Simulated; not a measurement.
## Molecular dynamics, with input and output: C2HSi (part 2 of 2)

The same run, continued: C2HSi, multiplicity 2; UKS PBE0-D4/6-31G.

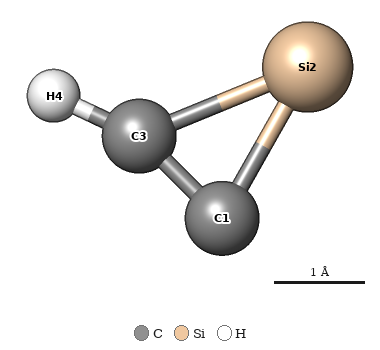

The geometry at step 41 of the log (ball-and-stick view, seen on its broad side; atoms are numbered from 1 in the order of the input).

### Trajectory as extended XYZ, continued
```
4
Properties=species:S:1:pos:R:3:forces:R:3 step=21 time_fs=5.2 energy=-9955.68253 temperature=248.6
C    -0.2285   -0.8479    0.5884   -0.3562  -0.9657   0.6461
Si    1.4839    0.0379    0.5986   -0.0962   0.1306  -0.1642
C    -0.3451    0.1078   -0.2784    0.5329   1.1916  -0.7109
H    -0.8210    0.7453   -1.0146   -0.0805  -0.3565   0.2289
4
Properties=species:S:1:pos:R:3:forces:R:3 step=22 time_fs=5.5 energy=-9955.68120 temperature=215.7
C    -0.2296   -0.8471    0.5886   -0.3577  -0.9644   0.6454
Si    1.4834    0.0385    0.5982   -0.0891   0.1242  -0.1575
C    -0.3446    0.1069   -0.2800    0.5613   1.1768  -0.6816
H    -0.8140    0.7470   -1.0161   -0.1145  -0.3366   0.1937
4
Properties=species:S:1:pos:R:3:forces:R:3 step=23 time_fs=5.8 energy=-9955.67936 temperature=215.1
C    -0.2307   -0.8463    0.5888   -0.3566  -0.9796   0.6607
Si    1.4831    0.0391    0.5979   -0.0811   0.1178  -0.1500
C    -0.3440    0.1058   -0.2814    0.5747   1.1912  -0.6866
H    -0.8072    0.7484   -1.0182   -0.1370  -0.3295   0.1759
4
Properties=species:S:1:pos:R:3:forces:R:3 step=24 time_fs=6.0 energy=-9955.67739 temperature=190.6
C    -0.2318   -0.8453    0.5889   -0.3554  -1.0010   0.6826
Si    1.4827    0.0397    0.5975   -0.0724   0.1125  -0.1424
C    -0.3434    0.1048   -0.2827    0.5775   1.2213  -0.7134
H    -0.8010    0.7492   -1.0212   -0.1496  -0.3328   0.1732
4
Properties=species:S:1:pos:R:3:forces:R:3 step=25 time_fs=6.2 energy=-9955.67601 temperature=199.7
C    -0.2328   -0.8445    0.5892   -0.3554  -1.0067   0.6914
Si    1.4824    0.0401    0.5971   -0.0657   0.1074  -0.1353
C    -0.3427    0.1039   -0.2840    0.5893   1.2254  -0.7173
H    -0.7947    0.7493   -1.0243   -0.1682  -0.3261   0.1612
4
Properties=species:S:1:pos:R:3:forces:R:3 step=26 time_fs=6.5 energy=-9955.67523 temperature=187.3
C    -0.2338   -0.8438    0.5898   -0.3575  -0.9924   0.6822
Si    1.4820    0.0405    0.5968   -0.0609   0.1024  -0.1289
C    -0.3420    0.1033   -0.2854    0.6175   1.1916  -0.6824
H    -0.7880    0.7489   -1.0271   -0.1991  -0.3016   0.1291
4
Properties=species:S:1:pos:R:3:forces:R:3 step=27 time_fs=6.8 energy=-9955.67502 temperature=164.9
C    -0.2349   -0.8433    0.5903   -0.3605  -0.9600   0.6567
Si    1.4816    0.0407    0.5966   -0.0594   0.0976  -0.1240
C    -0.3413    0.1028   -0.2869    0.6589   1.1232  -0.6123
H    -0.7818    0.7478   -1.0296   -0.2389  -0.2609   0.0797
4
Properties=species:S:1:pos:R:3:forces:R:3 step=28 time_fs=7.0 energy=-9955.67517 temperature=172.2
C    -0.2360   -0.8431    0.5909   -0.3613  -0.9165   0.6228
Si    1.4813    0.0410    0.5963   -0.0625   0.0920  -0.1201
C    -0.3407    0.1022   -0.2884    0.7021   1.0417  -0.5312
H    -0.7760    0.7461   -1.0323   -0.2783  -0.2172   0.0285
4
Properties=species:S:1:pos:R:3:forces:R:3 step=29 time_fs=7.2 energy=-9955.67529 temperature=188.4
C    -0.2373   -0.8431    0.5914   -0.3566  -0.8758   0.5935
Si    1.4811    0.0411    0.5962   -0.0700   0.0844  -0.1162
C    -0.3400    0.1015   -0.2899    0.7407   0.9670  -0.4576
H    -0.7705    0.7438   -1.0352   -0.3141  -0.1756  -0.0197
4
Properties=species:S:1:pos:R:3:forces:R:3 step=30 time_fs=7.5 energy=-9955.67543 temperature=182.8
C    -0.2387   -0.8431    0.5918   -0.3503  -0.8336   0.5632
Si    1.4809    0.0412    0.5960   -0.0803   0.0770  -0.1141
C    -0.3394    0.1006   -0.2916    0.7892   0.8731  -0.3607
H    -0.7658    0.7406   -1.0375   -0.3586  -0.1165  -0.0884
4
Properties=species:S:1:pos:R:3:forces:R:3 step=31 time_fs=7.8 energy=-9955.67562 temperature=161.0
C    -0.2398   -0.8433    0.5921   -0.3456  -0.7849   0.5255
Si    1.4808    0.0412    0.5957   -0.0915   0.0708  -0.1136
C    -0.3388    0.0997   -0.2935    0.8372   0.7734  -0.2567
H    -0.7619    0.7373   -1.0398   -0.4000  -0.0593  -0.1553
4
Properties=species:S:1:pos:R:3:forces:R:3 step=32 time_fs=8.0 energy=-9955.67586 temperature=175.8
C    -0.2407   -0.8434    0.5924   -0.3423  -0.7327   0.4837
Si    1.4808    0.0411    0.5954   -0.1031   0.0654  -0.1140
C    -0.3381    0.0989   -0.2955    0.8765   0.6839  -0.1640
H    -0.7586    0.7343   -1.0426   -0.4311  -0.0166  -0.2057
4
Properties=species:S:1:pos:R:3:forces:R:3 step=33 time_fs=8.2 energy=-9955.67634 temperature=172.2
C    -0.2415   -0.8437    0.5929   -0.3405  -0.6726   0.4340
Si    1.4809    0.0411    0.5951   -0.1154   0.0605  -0.1150
C    -0.3373    0.0980   -0.2975    0.9070   0.6026  -0.0823
H    -0.7556    0.7315   -1.0460   -0.4511   0.0095  -0.2367
4
Properties=species:S:1:pos:R:3:forces:R:3 step=34 time_fs=8.5 energy=-9955.67696 temperature=151.7
C    -0.2420   -0.8441    0.5934   -0.3404  -0.6118   0.3826
Si    1.4810    0.0410    0.5948   -0.1267   0.0565  -0.1163
C    -0.3366    0.0971   -0.2995    0.9284   0.5343  -0.0164
H    -0.7529    0.7288   -1.0498   -0.4613   0.0210  -0.2500
4
Properties=species:S:1:pos:R:3:forces:R:3 step=35 time_fs=8.8 energy=-9955.67699 temperature=151.9
C    -0.2422   -0.8444    0.5938   -0.3437  -0.5582   0.3360
Si    1.4811    0.0408    0.5945   -0.1344   0.0547  -0.1175
C    -0.3360    0.0962   -0.3013    0.9558   0.4626   0.0547
H    -0.7501    0.7259   -1.0535   -0.4776   0.0410  -0.2732
4
Properties=species:S:1:pos:R:3:forces:R:3 step=36 time_fs=9.0 energy=-9955.67655 temperature=160.2
C    -0.2425   -0.8448    0.5943   -0.3475  -0.5067   0.2907
Si    1.4811    0.0405    0.5943   -0.1421   0.0528  -0.1186
C    -0.3356    0.0952   -0.3032    0.9842   0.3934   0.1244
H    -0.7468    0.7231   -1.0572   -0.4946   0.0605  -0.2965
4
Properties=species:S:1:pos:R:3:forces:R:3 step=37 time_fs=9.2 energy=-9955.67599 temperature=150.0
C    -0.2429   -0.8455    0.5946   -0.3501  -0.4538   0.2441
Si    1.4812    0.0402    0.5940   -0.1513   0.0500  -0.1197
C    -0.3353    0.0940   -0.3049    1.0101   0.3290   0.1899
H    -0.7436    0.7207   -1.0607   -0.5086   0.0748  -0.3143
4
Properties=species:S:1:pos:R:3:forces:R:3 step=38 time_fs=9.5 energy=-9955.67533 temperature=190.7
C    -0.2432   -0.8463    0.5950   -0.3533  -0.3956   0.1918
Si    1.4812    0.0399    0.5938   -0.1598   0.0471  -0.1205
C    -0.3349    0.0928   -0.3067    1.0395   0.2541   0.2678
H    -0.7403    0.7181   -1.0641   -0.5264   0.0944  -0.3391
4
Properties=species:S:1:pos:R:3:forces:R:3 step=39 time_fs=9.8 energy=-9955.67504 temperature=190.3
C    -0.2435   -0.8472    0.5955   -0.3566  -0.3324   0.1349
Si    1.4811    0.0395    0.5934   -0.1676   0.0446  -0.1212
C    -0.3343    0.0915   -0.3086    1.0669   0.1745   0.3487
H    -0.7374    0.7150   -1.0676   -0.5427   0.1133  -0.3625
4
Properties=species:S:1:pos:R:3:forces:R:3 step=40 time_fs=10.0 energy=-9955.67475 temperature=199.2
C    -0.2437   -0.8483    0.5959   -0.3614  -0.2662   0.0738
Si    1.4809    0.0390    0.5930   -0.1749   0.0435  -0.1230
C    -0.3338    0.0904   -0.3105    1.0992   0.0824   0.4449
H    -0.7352    0.7115   -1.0708   -0.5629   0.1403  -0.3957
4
Properties=species:S:1:pos:R:3:forces:R:3 step=41 time_fs=10.2 energy=-9955.67402 temperature=218.0
C    -0.2437   -0.8493    0.5962   -0.3690  -0.2012   0.0119
Si    1.4806    0.0383    0.5927   -0.1804   0.0439  -0.1255
C    -0.3333    0.0892   -0.3126    1.1367  -0.0166   0.5512
H    -0.7331    0.7079   -1.0737   -0.5873   0.1739  -0.4376
4
Properties=species:S:1:pos:R:3:forces:R:3 step=42 time_fs=10.5 energy=-9955.67303 temperature=185.2
C    -0.2434   -0.8503    0.5965   -0.3808  -0.1533  -0.0366
Si    1.4803    0.0374    0.5925   -0.1804   0.0467  -0.1276
C    -0.3331    0.0878   -0.3144    1.1633  -0.0846   0.6243
H    -0.7311    0.7048   -1.0768   -0.6021   0.1913  -0.4601
4
Properties=species:S:1:pos:R:3:forces:R:3 step=43 time_fs=10.8 energy=-9955.67204 temperature=227.7
C    -0.2430   -0.8512    0.5967   -0.3955  -0.1173  -0.0762
Si    1.4800    0.0365    0.5923   -0.1773   0.0510  -0.1299
C    -0.3330    0.0862   -0.3162    1.1788  -0.1249   0.6683
H    -0.7294    0.7025   -1.0801   -0.6061   0.1913  -0.4622
4
Properties=species:S:1:pos:R:3:forces:R:3 step=44 time_fs=11.0 energy=-9955.67156 temperature=191.5
C    -0.2426   -0.8524    0.5968   -0.4096  -0.0739  -0.1226
Si    1.4795    0.0356    0.5923   -0.1757   0.0549  -0.1324
C    -0.3329    0.0848   -0.3180    1.1869  -0.1598   0.7034
H    -0.7280    0.7004   -1.0836   -0.6017   0.1789  -0.4483
4
Properties=species:S:1:pos:R:3:forces:R:3 step=45 time_fs=11.2 energy=-9955.67154 temperature=184.7
C    -0.2423   -0.8535    0.5968   -0.4223  -0.0350  -0.1648
Si    1.4791    0.0347    0.5923   -0.1746   0.0582  -0.1350
C    -0.3328    0.0834   -0.3197    1.1825  -0.1725   0.7131
H    -0.7271    0.6990   -1.0873   -0.5857   0.1492  -0.4133
4
Properties=species:S:1:pos:R:3:forces:R:3 step=46 time_fs=11.5 energy=-9955.67168 temperature=229.1
C    -0.2422   -0.8545    0.5965   -0.4327  -0.0062  -0.1971
Si    1.4787    0.0339    0.5923   -0.1740   0.0608  -0.1374
C    -0.3327    0.0819   -0.3216    1.1667  -0.1591   0.6942
H    -0.7262    0.6983   -1.0915   -0.5599   0.1044  -0.3597
4
Properties=species:S:1:pos:R:3:forces:R:3 step=47 time_fs=11.8 energy=-9955.67169 temperature=193.5
C    -0.2422   -0.8556    0.5961   -0.4402   0.0214  -0.2268
Si    1.4783    0.0331    0.5924   -0.1757   0.0620  -0.1395
C    -0.3325    0.0804   -0.3234    1.1501  -0.1432   0.6719
H    -0.7251    0.6974   -1.0958   -0.5342   0.0598  -0.3056
4
Properties=species:S:1:pos:R:3:forces:R:3 step=48 time_fs=12.0 energy=-9955.67160 temperature=225.4
C    -0.2424   -0.8568    0.5957   -0.4443   0.0401  -0.2469
Si    1.4780    0.0323    0.5925   -0.1784   0.0620  -0.1411
C    -0.3323    0.0787   -0.3252    1.1327  -0.1202   0.6432
H    -0.7239    0.6964   -1.0999   -0.5100   0.0181  -0.2552
4
Properties=species:S:1:pos:R:3:forces:R:3 step=49 time_fs=12.2 energy=-9955.67175 temperature=219.2
C    -0.2425   -0.8579    0.5951   -0.4461   0.0464  -0.2550
Si    1.4776    0.0315    0.5926   -0.1795   0.0618  -0.1422
C    -0.3320    0.0767   -0.3269    1.1120  -0.0871   0.6053
H    -0.7232    0.6951   -1.1035   -0.4864  -0.0212  -0.2082
4
Properties=species:S:1:pos:R:3:forces:R:3 step=50 time_fs=12.5 energy=-9955.67232 temperature=191.9
C    -0.2427   -0.8588    0.5947   -0.4469   0.0440  -0.2547
Si    1.4773    0.0308    0.5926   -0.1785   0.0620  -0.1427
C    -0.3314    0.0747   -0.3285    1.0863  -0.0452   0.5574
H    -0.7229    0.6934   -1.1071   -0.4609  -0.0608  -0.1600
4
Properties=species:S:1:pos:R:3:forces:R:3 step=51 time_fs=12.8 energy=-9955.67297 temperature=185.6
C    -0.2431   -0.8593    0.5943   -0.4455   0.0329  -0.2453
Si    1.4770    0.0302    0.5928   -0.1781   0.0621  -0.1436
C    -0.3308    0.0728   -0.3301    1.0648  -0.0062   0.5143
H    -0.7229    0.6911   -1.1104   -0.4412  -0.0889  -0.1254
4
Properties=species:S:1:pos:R:3:forces:R:3 step=52 time_fs=13.0 energy=-9955.67340 temperature=184.9
C    -0.2436   -0.8594    0.5939   -0.4425   0.0182  -0.2313
Si    1.4767    0.0298    0.5931   -0.1813   0.0620  -0.1459
C    -0.3305    0.0710   -0.3318    1.0469   0.0326   0.4723
H    -0.7230    0.6886   -1.1139   -0.4231  -0.1128  -0.0951
4
Properties=species:S:1:pos:R:3:forces:R:3 step=53 time_fs=13.2 energy=-9955.67357 temperature=215.1
C    -0.2441   -0.8594    0.5934   -0.4413   0.0069  -0.2213
Si    1.4764    0.0295    0.5935   -0.1857   0.0623  -0.1492
C    -0.3304    0.0692   -0.3338    1.0195   0.0877   0.4095
H    -0.7233    0.6866   -1.1185   -0.3926  -0.1569  -0.0391
4
Properties=species:S:1:pos:R:3:forces:R:3 step=54 time_fs=13.5 energy=-9955.67371 temperature=195.5
C    -0.2446   -0.8593    0.5931   -0.4410  -0.0091  -0.2080
Si    1.4761    0.0293    0.5940   -0.1882   0.0631  -0.1526
C    -0.3302    0.0673   -0.3357    0.9827   0.1594   0.3284
H    -0.7241    0.6850   -1.1232   -0.3535  -0.2135   0.0322
4
Properties=species:S:1:pos:R:3:forces:R:3 step=55 time_fs=13.8 energy=-9955.67361 temperature=180.2
C    -0.2452   -0.8592    0.5928   -0.4391  -0.0236  -0.1955
Si    1.4758    0.0291    0.5944   -0.1924   0.0632  -0.1563
C    -0.3300    0.0655   -0.3375    0.9378   0.2425   0.2332
H    -0.7253    0.6841   -1.1278   -0.3063  -0.2821   0.1186
4
Properties=species:S:1:pos:R:3:forces:R:3 step=56 time_fs=14.0 energy=-9955.67337 temperature=210.3
C    -0.2458   -0.8592    0.5923   -0.4359  -0.0221  -0.1979
Si    1.4756    0.0287    0.5949   -0.2016   0.0623  -0.1618
C    -0.3298    0.0641   -0.3396    0.9049   0.2955   0.1735
H    -0.7268    0.6832   -1.1321   -0.2674  -0.3358   0.1862
4
Properties=species:S:1:pos:R:3:forces:R:3 step=57 time_fs=14.2 energy=-9955.67345 temperature=246.4
C    -0.2466   -0.8594    0.5918   -0.4316  -0.0054  -0.2142
Si    1.4755    0.0283    0.5957   -0.2156   0.0613  -0.1692
C    -0.3295    0.0628   -0.3419    0.8920   0.3049   0.1642
H    -0.7281    0.6811   -1.1360   -0.2449  -0.3608   0.2193
4
Properties=species:S:1:pos:R:3:forces:R:3 step=58 time_fs=14.5 energy=-9955.67351 temperature=287.7
C    -0.2476   -0.8595    0.5914   -0.4246   0.0176  -0.2348
Si    1.4754    0.0278    0.5966   -0.2340   0.0591  -0.1777
C    -0.3292    0.0613   -0.3443    0.8814   0.3066   0.1612
H    -0.7294    0.6783   -1.1403   -0.2227  -0.3833   0.2512
4
Properties=species:S:1:pos:R:3:forces:R:3 step=59 time_fs=14.8 energy=-9955.67353 temperature=277.2
C    -0.2488   -0.8597    0.5912   -0.4149   0.0457  -0.2590
Si    1.4753    0.0274    0.5974   -0.2552   0.0552  -0.1857
C    -0.3289    0.0599   -0.3468    0.8728   0.3018   0.1648
H    -0.7304    0.6752   -1.1449   -0.2028  -0.4027   0.2799
4
Properties=species:S:1:pos:R:3:forces:R:3 step=60 time_fs=15.0 energy=-9955.67352 temperature=329.1
C    -0.2498   -0.8599    0.5910   -0.4070   0.0819  -0.2915
Si    1.4753    0.0271    0.5983   -0.2763   0.0520  -0.1941
C    -0.3285    0.0584   -0.3494    0.8774   0.2721   0.1961
H    -0.7306    0.6713   -1.1496   -0.1941  -0.4060   0.2895
```

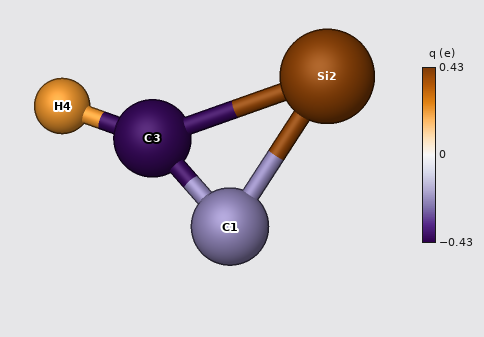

Mulliken charges, as the colour of each atom (ball-and-stick view, seen at a tilt; atoms are numbered from 1 in the order of the input). By element: C −0.41 to −0.23, Si +0.41 and H +0.23 e.

The run was set up as follows.

### Input file
```yaml
crystal:
  periodic: [false, false, false]
  atoms:
    - {symbol: C, position_ang: [-0.200590, -0.855640, 0.572340]}
    - {symbol: Si, position_ang: [1.497040, 0.024610, 0.598590]}
    - {symbol: C, position_ang: [-0.355130, 0.127730, -0.245050]}
    - {symbol: H, position_ang: [-0.941320, 0.703300, -0.925880]}
basis:
  gaussian: {orbitals: 6-31G}
magnetization: {spin_polarized: true, initial_magnetization: 1}
hamiltonian: {xc: pbe0, dispersion: d4}
md: {n_steps: 60, timestep: 0.25, temperature: 300, ensemble: nvt_langevin, seed: 87, friction: 0.05, initial_velocities: maxwell_boltzmann}
```

Launch command:
```bash
dft run in.yaml --threads 1 --pin off --events-out ev --progress --plain --max-ram 4352MiB
```

### Summary

- outcome: finished
- mean temperature over the second half: 202 K
- trajectory: 60 steps, 15 fs
- ensemble: nvt_langevin
- temperature in the input: 300 K
- time step: 0.25 fs
- potential energy (last step): −9955.6735 eV
- mean-field energy (last step): −9955.6092 eV
- dispersion energy (last step): −0.0644 eV
- ⟨S²⟩ (last step): 0.761
- SCF solution under orbital rotations (last step): stable
- largest force (length of the vector) (last step): 0.939 eV/Å
- dipole moment (last step): 1.76 D
- hardware: 1 CPU thread, shared host
- wall time: 62 s
- peak memory: 0.13 GiB

### Remarks

So short a trajectory is not equilibrated. The logged temperature at the start can lie below the typed one, since it is counted over all degrees of freedom. The mean temperature stays far from the 300 K of the thermostat over the second half: the run isn't equilibrated.
